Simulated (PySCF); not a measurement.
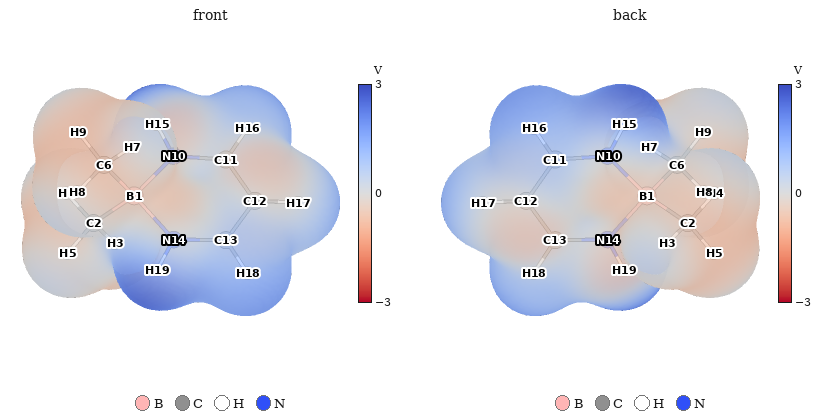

*C₅H₁₁BN₂ (SMILES CB1(C)NC=CC=N->1). The molecular electrostatic potential painted on the density surface at 0.004 e/bohr³, seen from the front and from behind; red is negative and blue positive.*

Geometry: PBE0-D3(BJ)/def2-SVP.

Method: PySCF 2.14.0, CAM-B3LYP/def2-SVPD, SCF density, gas phase.

```tsv
atom	x (Å)	y (Å)	z (Å)
B	0.5067	-0.0111	0.3770
C	0.4606	-0.0317	1.9967
H	-0.5697	-0.0092	2.3921
H	0.9985	0.8302	2.4301
H	0.9496	-0.9337	2.4061
C	2.0104	-0.0138	-0.2277
H	2.0229	-0.0108	-1.3316
H	2.5843	-0.8967	0.1061
H	2.5837	0.8684	0.1094
N	-0.2922	1.2402	-0.1712
C	-1.3491	1.2189	-0.9462
C	-1.9402	0.0347	-1.3943
C	-1.3690	-1.1713	-0.9814
N	-0.3141	-1.2314	-0.2053
H	0.0520	2.1563	0.0925
H	-1.7813	2.1812	-1.2472
H	-2.8180	0.0514	-2.0354
H	-1.8151	-2.1175	-1.3119
H	0.0172	-2.1606	0.0267
```

Question: Where is the surface potential most negative and most positive?

Answer: The most negative region (about −0.8 V) lies over C2 and C6, the most positive (about +2.5 V) over H15 and H19.

Question: How polar is the molecule by this calculation?

Answer: Its dipole moment is 2.63 D.

Run time: the TDDFT CAM-B3LYP/def2-SVPD run behind this (19 atoms in its input) took 73 s on one thread of Arm Neoverse V2, with a peak memory of 1.2 GiB. The host was shared with other jobs, which can slow a run.
